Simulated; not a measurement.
## Geometry relaxation, with input and output: Si₂NH₆

Si₂NH₆, multiplicity 2, SMILES [SiH2]N[SiH3], computed with B3LYP/def2-SVP, UKS.

The geometry comes from this level: PBE0-D4/def2-TZVP. Figures and captions count atoms from 1; the log counts them from 0 in places.

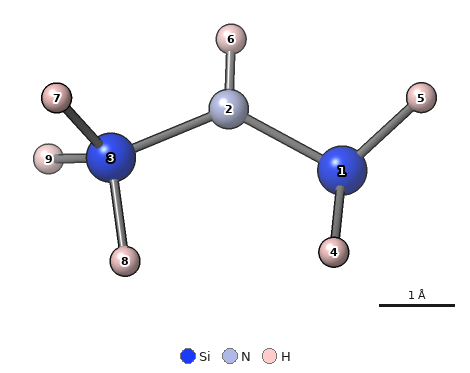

*The starting structure (ball-and-stick view, seen at a tilt; atoms are numbered from 1 in the order of the input).*

Bond lengths as drawn: H–N 1.01 Å, H–Si 1.48 to 1.49 Å and N–Si 1.73 Å.

Input file:
```yaml
basis:
  gaussian:
    orbitals: def2-SVP
crystal:
  periodic: [false, false, false]
  atoms:
    - {symbol: Si, position_ang: [-1.200900, 0.925300, -0.948400]}
    - {symbol: N, position_ang: [0.196900, 0.625800, 0.025200]}
    - {symbol: Si, position_ang: [0.611700, -0.820500, 0.880200]}
    - {symbol: H, position_ang: [-1.616500, -0.372000, -1.554500]}
    - {symbol: H, position_ang: [-0.842900, 1.913400, -2.010900]}
    - {symbol: H, position_ang: [0.764100, 1.439300, 0.222200]}
    - {symbol: H, position_ang: [1.982600, -1.276500, 0.525400]}
    - {symbol: H, position_ang: [-0.378200, -1.853400, 0.488500]}
    - {symbol: H, position_ang: [0.571600, -0.627700, 2.355400]}
relax: {}
magnetization:
  spin_polarized: true
  initial_magnetization: 1
hamiltonian:
  xc: {name: B3LYP}
```

Hardware: 1 thread of Arm Neoverse V1, 24 GiB of memory available, shared host.

Command:
```bash
dft run input.yaml --threads 1 --pin off --max-ram 3480MiB --events-out events.jsonl --progress --plain --runs-dir runs
```

Log:
```
The last accepted step is kept in runs//last_step.txt (removed where the run ends without a failure and the disk answers)
Functional definition: B3LYP
  name "B3LYP"
  parameter a0 = 0.2
  parameter ax = 0.72
  parameter ac = 0.81
  exchange = (1 - a0 - ax)*slater_x + ax*b88_x + a0*exact_x
  correlation = (1 - ac)*vwn_rpa_c + ac*lyp_c
837 factors; integrals over basis functions are off by at most 5.2e-4 eV
mean field evaluation 1: about -17331.6778 eV, gradient 3.8e1 eV
mean field evaluation 2: about -17314.7345 eV, gradient 6.7e1 eV
mean field evaluation 4: about -17337.5370 eV, gradient 1.3e0 eV
mean field evaluation 8: about -17337.5527 eV, gradient 1.9e-2 eV
mean field evaluation 16: about -17337.5527 eV, gradient 2.3e-5 eV
mean field -17337.55274643 eV, -637.1433116160 hartree, gradient 2.3e-5 eV, S^2 0.751647; 0 other end points of the search recorded, 0 dependent functions left out
the calculation of the forces begins
reference -17337.55301335 eV, -637.1433214252 hartree; 21, 20 occupied and 59, 60 virtual orbitals, 837 factors
relax step   1: F+E_penalty+E_count = -17337.55274643 eV  Δ(F+E_penalty+E_count) = +0.000e0 eV  max|allowed force component| = 5.147e-1 eV/Å  Δτ_max = 0.0000 Å  (26 SCF iters, accepted)
these checks for a lower state are left out or cut short: starts, cluster_reference, orbital_swaps, neighbouring_geometries, increment
837 factors; integrals over basis functions are off by at most 5.3e-4 eV
mean field -17337.56886699 eV, -637.1439040358 hartree, gradient 1.4e-5 eV, S^2 0.751674; 0 other end points of the search recorded, 0 dependent functions left out
[... from here on the field's lines of each further geometry are left out, up to the last ...]
relax step   2: F+E_penalty+E_count = -17337.56886699 eV  Δ(F+E_penalty+E_count) = -1.612e-2 eV  max|allowed force component| = 2.650e-1 eV/Å  Δτ_max = 0.0279 Å  (25 SCF iters, accepted)
relax step   3: F+E_penalty+E_count = -17337.57333231 eV  Δ(F+E_penalty+E_count) = -4.465e-3 eV  max|allowed force component| = 1.549e-2 eV/Å  Δτ_max = 0.0225 Å  (25 SCF iters, accepted)
relax step   4: F+E_penalty+E_count = -17337.57350541 eV  Δ(F+E_penalty+E_count) = -1.731e-4 eV  max|allowed force component| = 1.719e-2 eV/Å  Δτ_max = 0.0074 Å  (23 SCF iters, accepted)
relax step   5: F+E_penalty+E_count = -17337.57376246 eV  Δ(F+E_penalty+E_count) = -2.571e-4 eV  max|allowed force component| = 1.844e-2 eV/Å  Δτ_max = 0.0238 Å  (24 SCF iters, accepted)
relax step   6: F+E_penalty+E_count = -17337.57389580 eV  Δ(F+E_penalty+E_count) = -1.333e-4 eV  max|allowed force component| = 2.980e-2 eV/Å  Δτ_max = 0.0194 Å  (24 SCF iters, accepted)
relax step   7: F+E_penalty+E_count = -17337.57404820 eV  Δ(F+E_penalty+E_count) = -1.524e-4 eV  max|allowed force component| = 2.124e-2 eV/Å  Δτ_max = 0.0275 Å  (25 SCF iters, accepted)
relax step   8: F+E_penalty+E_count = -17337.57424513 eV  Δ(F+E_penalty+E_count) = -1.969e-4 eV  max|allowed force component| = 2.964e-2 eV/Å  Δτ_max = 0.0417 Å  (25 SCF iters, accepted)
relax step   9: F+E_penalty+E_count = -17337.57437961 eV  Δ(F+E_penalty+E_count) = -1.345e-4 eV  max|allowed force component| = 2.546e-2 eV/Å  Δτ_max = 0.0196 Å  (23 SCF iters, accepted)
relax step  10: F+E_penalty+E_count = -17337.57450011 eV  Δ(F+E_penalty+E_count) = -1.205e-4 eV  max|allowed force component| = 1.947e-2 eV/Å  Δτ_max = 0.0225 Å  (25 SCF iters, accepted)
relax step  11: F+E_penalty+E_count = -17337.57455850 eV  Δ(F+E_penalty+E_count) = -5.839e-5 eV  max|allowed force component| = 1.236e-2 eV/Å  Δτ_max = 0.0132 Å  (24 SCF iters, accepted)
relax step  12: F+E_penalty+E_count = -17337.57457663 eV  Δ(F+E_penalty+E_count) = -1.814e-5 eV  max|allowed force component| = 1.006e-2 eV/Å  Δτ_max = 0.0083 Å  (23 SCF iters, accepted)
the calculation of the forces begins
reference -17337.57485620 eV, -637.1441241350 hartree; 21, 20 occupied and 59, 60 virtual orbitals, 837 factors
relax step  13: F+E_penalty+E_count = -17337.57458769 eV  Δ(F+E_penalty+E_count) = -1.105e-5 eV  max|allowed force component| = 4.049e-3 eV/Å  Δτ_max = 0.0036 Å  (23 SCF iters, accepted)
837 factors; integrals over basis functions are off by at most 5.3e-4 eV
mean field evaluation 96: about -17337.5746 eV, gradient 1.2e-3 eV
```

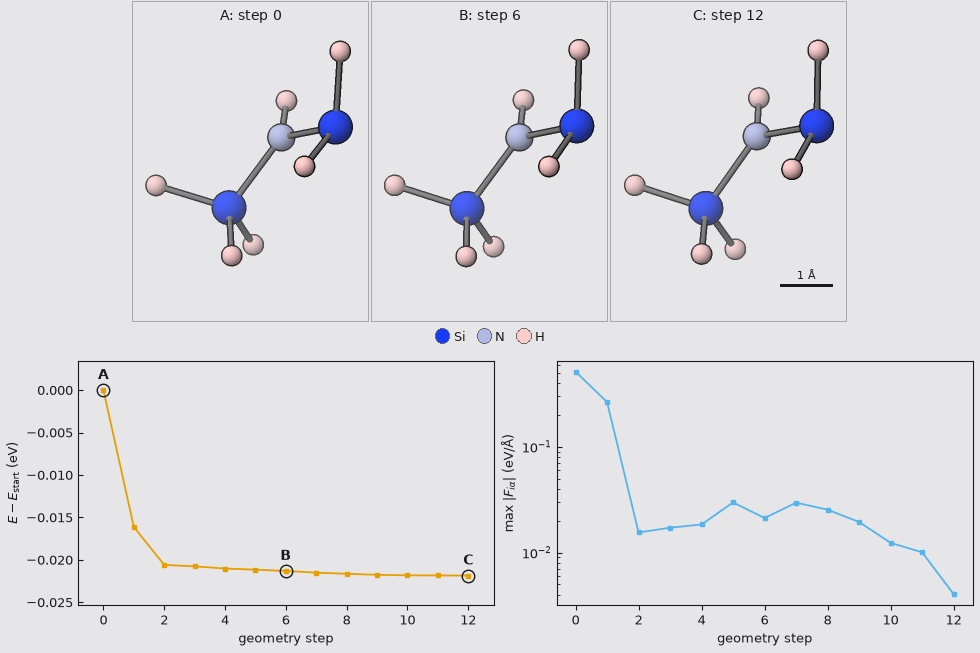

*Frames of the relaxation (ball-and-stick view, seen at a tilt) above the curves, on which the letters mark them (the first geometry is step 0 here and step 1 in the log).*

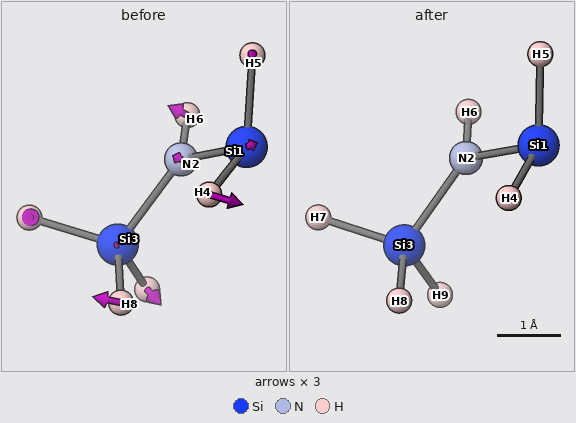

*Before (left) and after (right) the relaxation, at one scale (ball-and-stick view, seen at a tilt). The pink arrows give the displacements, magnified 3 times.*

H4 moves most after the best rigid fit: 0.19 Å. Largest moves by element: H 0.19 Å, Si 0.07 Å, N 0.06 Å. Distances before and after: N2–Si3 1.731 → 1.753 Å, N2–H6 1.011 → 1.020 Å, Si1–H4 1.491 → 1.498 Å, Si3–H7 1.488 → 1.493 Å. Over 12 geometry steps the energy falls by 0.022 eV. The largest force component goes from 0.51 to 0.004 eV/Å. (Atoms are counted from 1 in the order of the input.)

```
mean field -17337.57458769 eV, -637.1441142674 hartree, gradient 1.6e-5 eV, S^2 0.751689; 1 other end points of the search recorded, 0 dependent functions left out
the calculation of the forces begins
reference -17337.57485620 eV, -637.1441241350 hartree; 21, 20 occupied and 59, 60 virtual orbitals, 837 factors
Total energy: -17337.57485620 eV, -637.1441241350 hartree
Atom 0 at    -1.225129     0.988550    -0.928485 Å, force     0.003172     0.000307    -0.001139 eV/Å
Atom 1 at     0.226301     0.600461    -0.024754 Å, force    -0.003899    -0.003336    -0.000762 eV/Å
Atom 2 at     0.629236    -0.839496     0.889884 Å, force    -0.000527     0.003794    -0.000198 eV/Å
Atom 3 at    -1.772480    -0.295533    -1.472762 Å, force    -0.002974    -0.002922    -0.000326 eV/Å
Atom 4 at    -0.852423     1.911446    -2.053611 Å, force    -0.000187     0.001791     0.000366 eV/Å
Atom 5 at     0.845103     1.396195     0.130979 Å, force     0.003534     0.004049     0.001066 eV/Å
Atom 6 at     2.058830    -1.206230     0.664002 Å, force     0.003752    -0.000766    -0.000592 eV/Å
Atom 7 at    -0.260434    -1.934084     0.414857 Å, force    -0.002270    -0.002122    -0.000427 eV/Å
Atom 8 at     0.439395    -0.667609     2.362988 Å, force    -0.000601    -0.000794     0.002012 eV/Å
Dipole moment:     0.163210     0.108390     0.083851 e Å
```

Trajectory as extended XYZ (Å, eV, eV/Å), 13 frames, from step=1 to step=13:
```
9
Properties=species:S:1:pos:R:3:forces:R:3 step=1 energy=-17337.55275
Si   -1.2009    0.9253   -0.9484   -0.5147   0.2035  -0.2084
N     0.1969    0.6258    0.0252    0.0911   0.0298  -0.0316
Si    0.6117   -0.8205    0.8802    0.1570  -0.3522   0.2354
H    -1.6165   -0.3720   -1.5545   -0.0373  -0.0972  -0.0723
H    -0.8429    1.9134   -2.0109    0.0288   0.0743  -0.1089
H     0.7641    1.4393    0.2222    0.2129   0.3008   0.0764
H     1.9826   -1.2765    0.5254    0.1129  -0.0608  -0.0092
H    -0.3782   -1.8534    0.4885   -0.0508  -0.0880  -0.0061
H     0.5716   -0.6277    2.3554    0.0001  -0.0102   0.1246
9
Properties=species:S:1:pos:R:3:forces:R:3 step=2 energy=-17337.56887
Si   -1.2129    0.9377   -0.9560   -0.2650   0.0964  -0.1454
N     0.1924    0.6271    0.0243    0.1112   0.0527  -0.0005
Si    0.6186   -0.8248    0.8874    0.0806  -0.2242   0.1501
H    -1.6318   -0.3591   -1.5739   -0.0149  -0.0311  -0.0136
H    -0.8492    1.9230   -2.0271    0.0223   0.0250  -0.0216
H     0.7657    1.4446    0.2195    0.0530   0.0784   0.0260
H     1.9943   -1.2870    0.5374    0.0277   0.0055  -0.0125
H    -0.3676   -1.8697    0.5030   -0.0140  -0.0182  -0.0087
H     0.5788   -0.6381    2.3685   -0.0010   0.0154   0.0262
9
Properties=species:S:1:pos:R:3:forces:R:3 step=3 energy=-17337.57333
Si   -1.2228    0.9463   -0.9638   -0.0008   0.0123  -0.0087
N     0.1924    0.6215    0.0191   -0.0054   0.0099  -0.0092
Si    0.6235   -0.8336    0.8947    0.0141  -0.0126   0.0084
H    -1.6496   -0.3498   -1.5842   -0.0005   0.0090   0.0036
H    -0.8457    1.9321   -2.0337    0.0032  -0.0078   0.0083
H     0.7641    1.4420    0.2211   -0.0108  -0.0155  -0.0035
H     2.0041   -1.2856    0.5436   -0.0078   0.0044   0.0056
H    -0.3595   -1.8838    0.5101    0.0105   0.0013   0.0071
H     0.5819   -0.6354    2.3762   -0.0025  -0.0011  -0.0116
9
Properties=species:S:1:pos:R:3:forces:R:3 step=4 energy=-17337.57351
Si   -1.2248    0.9491   -0.9639    0.0172   0.0034  -0.0001
N     0.1914    0.6197    0.0169   -0.0130  -0.0168  -0.0025
Si    0.6245   -0.8346    0.8946    0.0021   0.0088   0.0018
H    -1.6549   -0.3453   -1.5849   -0.0050   0.0029   0.0029
H    -0.8430    1.9327   -2.0336   -0.0006   0.0000   0.0030
H     0.7634    1.4397    0.2187   -0.0015  -0.0052  -0.0008
H     2.0065   -1.2838    0.5473   -0.0016   0.0051  -0.0004
H    -0.3546   -1.8888    0.5125    0.0037  -0.0001  -0.0019
H     0.5799   -0.6349    2.3754   -0.0014   0.0019  -0.0020
9
Properties=species:S:1:pos:R:3:forces:R:3 step=5 energy=-17337.57376
Si   -1.2245    0.9540   -0.9629   -0.0184   0.0070   0.0087
N     0.1920    0.6125    0.0114    0.0170   0.0164   0.0054
Si    0.6256   -0.8362    0.8966    0.0060  -0.0062  -0.0124
H    -1.6757   -0.3350   -1.5794    0.0031  -0.0034  -0.0005
H    -0.8405    1.9345   -2.0339    0.0063  -0.0010  -0.0045
H     0.7702    1.4300    0.2082   -0.0091  -0.0130  -0.0062
H     2.0146   -1.2717    0.5604   -0.0008   0.0004   0.0041
H    -0.3407   -1.8991    0.5065    0.0006  -0.0010   0.0013
H     0.5673   -0.6353    2.3763   -0.0046   0.0009   0.0041
9
Properties=species:S:1:pos:R:3:forces:R:3 step=6 energy=-17337.57390
Si   -1.2265    0.9599   -0.9581   -0.0120  -0.0053  -0.0090
N     0.1934    0.6088    0.0071    0.0271   0.0298   0.0073
Si    0.6269   -0.8373    0.8958   -0.0037  -0.0120  -0.0026
H    -1.6903   -0.3274   -1.5691   -0.0031  -0.0030   0.0042
H    -0.8373    1.9310   -2.0358   -0.0003   0.0057  -0.0024
H     0.7772    1.4234    0.1987   -0.0073  -0.0097  -0.0058
H     2.0223   -1.2621    0.5721   -0.0044   0.0006   0.0046
H    -0.3298   -1.9059    0.4971    0.0041  -0.0008   0.0019
H     0.5526   -0.6367    2.3752   -0.0004  -0.0053   0.0018
9
Properties=species:S:1:pos:R:3:forces:R:3 step=7 energy=-17337.57405
Si   -1.2273    0.9668   -0.9543   -0.0061  -0.0114  -0.0043
N     0.1973    0.6063    0.0011    0.0212   0.0189   0.0024
Si    0.6280   -0.8380    0.8943   -0.0082  -0.0161   0.0126
H    -1.7103   -0.3205   -1.5515    0.0017   0.0075   0.0022
H    -0.8356    1.9289   -2.0398   -0.0056  -0.0031  -0.0016
H     0.7875    1.4175    0.1864   -0.0005  -0.0014  -0.0034
H     2.0313   -1.2510    0.5896   -0.0076   0.0047  -0.0003
H    -0.3151   -1.9143    0.4836    0.0048   0.0051  -0.0022
H     0.5325   -0.6421    2.3737    0.0003  -0.0041  -0.0056
9
Properties=species:S:1:pos:R:3:forces:R:3 step=8 energy=-17337.57424
Si   -1.2273    0.9770   -0.9455    0.0040  -0.0234  -0.0164
N     0.2061    0.6042   -0.0071    0.0055   0.0183  -0.0041
Si    0.6288   -0.8383    0.8930   -0.0005  -0.0296   0.0216
H    -1.7381   -0.3101   -1.5222    0.0081   0.0216   0.0113
H    -0.8373    1.9208   -2.0485   -0.0087  -0.0076   0.0093
H     0.8070    1.4100    0.1676    0.0007  -0.0008  -0.0023
H     2.0435   -1.2333    0.6158   -0.0190   0.0093   0.0026
H    -0.2938   -1.9237    0.4577    0.0094   0.0163   0.0032
H     0.4996   -0.6529    2.3724    0.0005  -0.0041  -0.0252
9
Properties=species:S:1:pos:R:3:forces:R:3 step=9 energy=-17337.57438
Si   -1.2261    0.9801   -0.9411    0.0075  -0.0195  -0.0085
N     0.2123    0.6047   -0.0106   -0.0020   0.0163  -0.0117
Si    0.6290   -0.8387    0.8914   -0.0011  -0.0178   0.0233
H    -1.7479   -0.3081   -1.5054    0.0104   0.0236   0.0090
H    -0.8411    1.9167   -2.0520   -0.0068  -0.0103   0.0093
H     0.8181    1.4080    0.1590   -0.0036  -0.0066  -0.0020
H     2.0488   -1.2253    0.6282   -0.0236   0.0053   0.0033
H    -0.2868   -1.9248    0.4437    0.0152   0.0141   0.0027
H     0.4820   -0.6588    2.3700    0.0041  -0.0050  -0.0255
9
Properties=species:S:1:pos:R:3:forces:R:3 step=10 energy=-17337.57450
Si   -1.2250    0.9842   -0.9345    0.0058  -0.0140  -0.0064
N     0.2204    0.6049   -0.0165   -0.0010   0.0162  -0.0024
Si    0.6282   -0.8382    0.8909    0.0149  -0.0166   0.0034
H    -1.7589   -0.3038   -1.4862    0.0060   0.0156   0.0076
H    -0.8477    1.9113   -2.0553   -0.0016  -0.0029   0.0060
H     0.8325    1.4050    0.1466   -0.0112  -0.0168  -0.0024
H     2.0529   -1.2172    0.6451   -0.0187   0.0070   0.0048
H    -0.2750   -1.9273    0.4254    0.0075   0.0130   0.0089
H     0.4610   -0.6653    2.3677   -0.0017  -0.0016  -0.0195
9
Properties=species:S:1:pos:R:3:forces:R:3 step=11 energy=-17337.57456
Si   -1.2246    0.9861   -0.9310    0.0054  -0.0047  -0.0021
N     0.2245    0.6035   -0.0207    0.0008   0.0084  -0.0016
Si    0.6293   -0.8388    0.8895    0.0015  -0.0044   0.0054
H    -1.7654   -0.3005   -1.4775    0.0020   0.0054   0.0031
H    -0.8509    1.9101   -2.0551   -0.0006   0.0006   0.0018
H     0.8394    1.4019    0.1396   -0.0079  -0.0119  -0.0023
H     2.0568   -1.2121    0.6548   -0.0124   0.0028   0.0018
H    -0.2690   -1.9291    0.4191    0.0078   0.0041   0.0011
H     0.4484   -0.6674    2.3643    0.0034  -0.0003  -0.0073
9
Properties=species:S:1:pos:R:3:forces:R:3 step=12 energy=-17337.57458
Si   -1.2242    0.9872   -0.9303   -0.0017   0.0053   0.0101
N     0.2262    0.6013   -0.0238   -0.0036  -0.0020  -0.0040
Si    0.6291   -0.8394    0.8897    0.0035   0.0048   0.0004
H    -1.7710   -0.2978   -1.4732    0.0022   0.0000  -0.0044
H    -0.8524    1.9124   -2.0538    0.0014  -0.0041  -0.0022
H     0.8436    1.3980    0.1337   -0.0001  -0.0012  -0.0001
H     2.0581   -1.2081    0.6619   -0.0001  -0.0009  -0.0008
H    -0.2630   -1.9326    0.4156   -0.0001  -0.0007   0.0006
H     0.4420   -0.6672    2.3632   -0.0015  -0.0013   0.0003
9
Properties=species:S:1:pos:R:3:forces:R:3 step=13 energy=-17337.57459
Si   -1.2251    0.9886   -0.9285    0.0032   0.0003  -0.0011
N     0.2263    0.6005   -0.0248   -0.0039  -0.0033  -0.0008
Si    0.6292   -0.8395    0.8899   -0.0005   0.0038  -0.0002
H    -1.7725   -0.2955   -1.4728   -0.0030  -0.0029  -0.0003
H    -0.8524    1.9114   -2.0536   -0.0002   0.0018   0.0004
H     0.8451    1.3962    0.1310    0.0035   0.0040   0.0011
H     2.0588   -1.2062    0.6640    0.0038  -0.0008  -0.0006
H    -0.2604   -1.9341    0.4149   -0.0023  -0.0021  -0.0004
H     0.4394   -0.6676    2.3630   -0.0006  -0.0008   0.0020
```

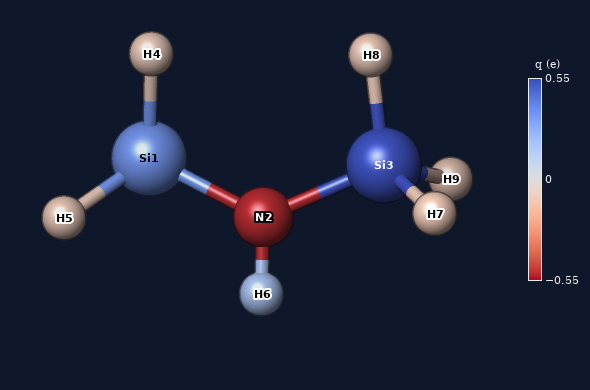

*Mulliken charges, as the colour of each atom (ball-and-stick view, seen at a tilt; atoms are numbered from 1 in the order of the input).*

By element: Si +0.33 to +0.52, N −0.51 and H −0.11 to +0.15 e.

Results in brief:

```csv
quantity,value
outcome,converged
total energy,−637.144124 hartree
basis functions,80
largest force,0.005 eV/Å
⟨S²⟩,0.752
SCF solution under orbital rotations,stable
dipole moment,1.02 D
wall time,59 s
peak memory,0.2 GiB
```
